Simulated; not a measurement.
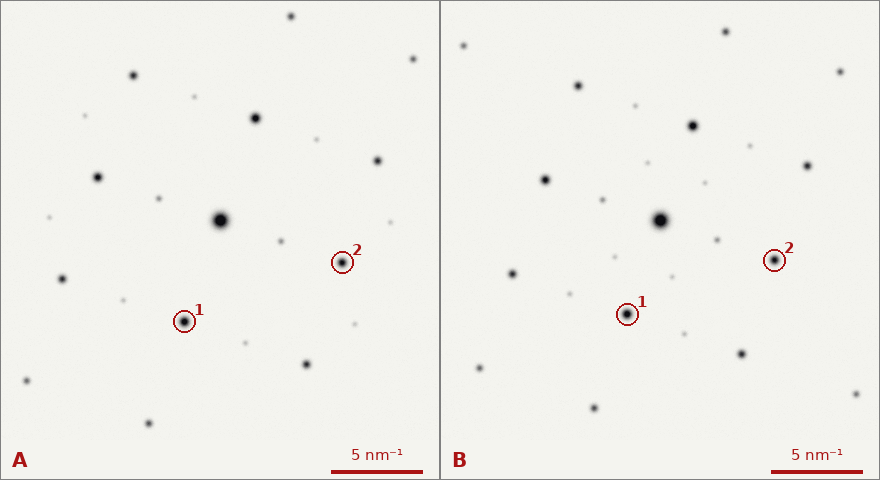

Kinematic electron diffraction patterns (200 kV, B = 0.5 Å², same scale) along [010] of the run's own cell, for the start and the end of one relaxation of VCuSe2 with the program, DFT PBE, scalar-relativistic, plane waves, PAW. k mesh 12×12×12. The start is a generated model structure, and the relaxation ends in the nearest stationary point of its symmetry, not necessarily the ground state. Spot 1 is -1 0 1 and spot 2 is 2 0 2 in both.

Start structure:

```yaml
crystal:
  lattice:
    - [1.81759, 1.04939, 6.25301]
    - [-1.81759, 1.04939, 6.25301]
    - [0.00000, -2.09877, 6.25301]
  atoms:
    - { symbol: Cu, position: [0.00000, 0.00000, 0.00000] }
    - { symbol: V, position: [0.50000, 0.50000, 0.50000] }
    - { symbol: Se, position: [0.24858, 0.24858, 0.24858] }
    - { symbol: Se, position: [0.75142, 0.75142, 0.75142] }
```

Which pattern belongs to the start structure, and which to the relaxed one?

Answer. B is the start: its cell gives d(1) = 1.818 Å, d(2) = 1.492 Å and an angle of 90.0°. A is the relaxed structure, with d(1) = 1.680 Å (-7.5 %), d(2) = 1.400 Å (-6.2 %) and 90.0°.

What did the relaxation do to the structure and the energy?

Answer. The volume changed by -6.7 % to 16.70 Å³ an atom; with the mean shift removed, the atoms moved by up to 0.05 Å relative to the cell; the space group stayed R-3m (No. 166); the free energy fell by 64 meV an atom. Relaxed cell: a = 7.098 Å, b = 7.098 Å, c = 7.098 Å, α = 27.39°, β = 27.39°, γ = 27.39°.

Cost: the PBE cell relaxation behind this (4 atoms in its input) took 9.7 min of wall time on one thread of Intel Xeon at 2.5 GHz (Skylake/Cascade Lake), with a peak memory of 0.69 GiB. Launch command: `dft run input.yaml --threads 1 --pin off --max-ram 2560MiB --backend cpu --events-out ev --progress --plain --runs-dir out`. The host was shared, and the program was a development build.
